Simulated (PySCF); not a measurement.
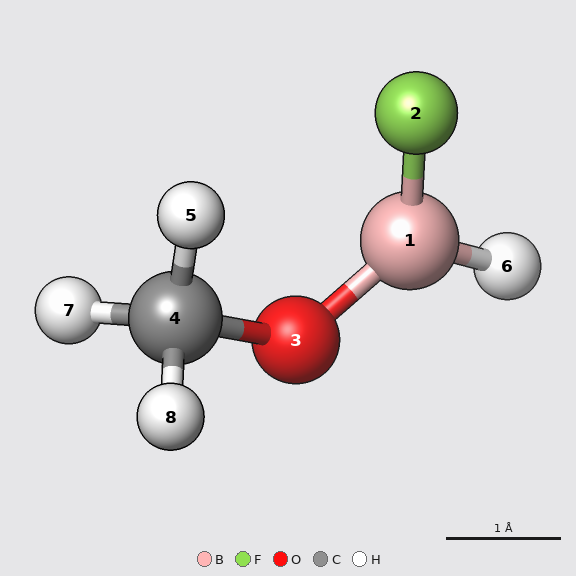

Numbered structure. The computed structure is the end point of a PBE0-D4/def2-TZVP optimisation. No frequency run is at hand to confirm it as a minimum.

Estimate the angles F2–B1–O3, F2–B1–H6, O3–B1–H6, B1–O3–C4, O3–C4–H5, O3–C4–H7, O3–C4–H8, H5–C4–H7, H5–C4–H8, H7–C4–H8.

| angle | degrees |
| --- | --- |
| F2–B1–O3 | 121.3 |
| F2–B1–H6 | 119.2 |
| O3–B1–H6 | 119.5 |
| B1–O3–C4 | 123.1 |
| O3–C4–H5 | 112.0 |
| O3–C4–H7 | 108.6 |
| O3–C4–H8 | 108.4 |
| H5–C4–H7 | 109.4 |
| H5–C4–H8 | 109.5 |
| H7–C4–H8 | 108.9 |

Cost: a run of the PBE0-D4/def2-TZVP calculation behind this (8 atoms in its input) took 4.9 min (wall time) on 4 threads of Arm Neoverse V2. The host was shared with other jobs.
